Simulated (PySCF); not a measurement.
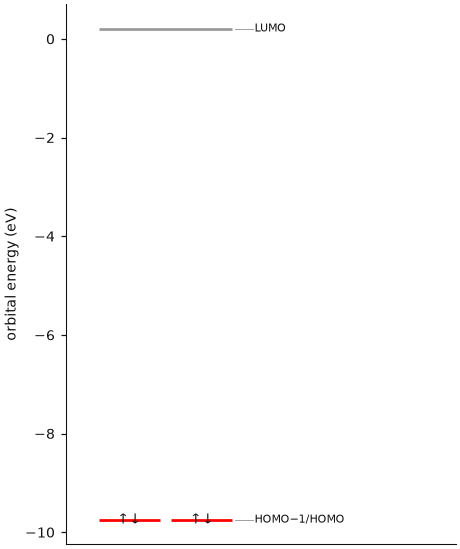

Kohn-Sham orbital energies near the frontier, CAM-B3LYP/def2-SVPD with PySCF 2.14.0, at a PBE0-D3(BJ)/def2-SVP geometry (no frequency check), isolated molecule; empty levels in grey, levels within 0.03 eV side by side.

Question: Which molecule has this level scheme?
A. BSF (fluorothioborine), SMILES FB=S
B. C₅H₁₀ (3-methyl-1-butene), SMILES C=CC(C)C
C. Si₃PH₉ ((SiH3)3P), SMILES [SiH3]P([SiH3])[SiH3]
D. C₆H₄BrNO₂, SMILES O=[N+]([O-])c1ccccc1Br

Answer: Option A. HOMO −9.75 eV, LUMO 0.21 eV, separation 9.96 eV.

Note: empty levels above zero depend strongly on the basis.

Time and hardware: 4 timed runs behind this (TDDFT CAM-B3LYP/def2-SVPD; inputs of 3 to 15 atoms) took 2.8 to 95 s of wall time each, on one thread of Arm Neoverse V1 or Arm Neoverse V2. The hosts were shared with other jobs.
